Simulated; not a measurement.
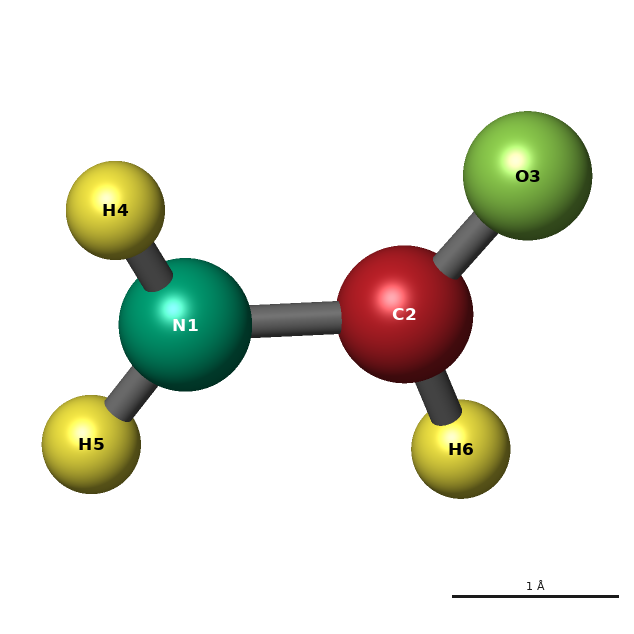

The atoms are numbered. The computed structure is the end point of a PBE0-D4/def2-TZVP optimisation. No frequency run is at hand to confirm it as a minimum.

List the bonds and their lengths.

```
 bond  length (Å)
N1–C2       1.351
N1–H4       1.006
N1–H5       1.003
C2–O3       1.206
C2–H6       1.107
```

The PBE0-D4/def2-TZVP relaxation behind this (6 atoms in its input) took 6 s of wall time on 4 threads of Arm Neoverse V1. The host was shared, and the program was a development build.
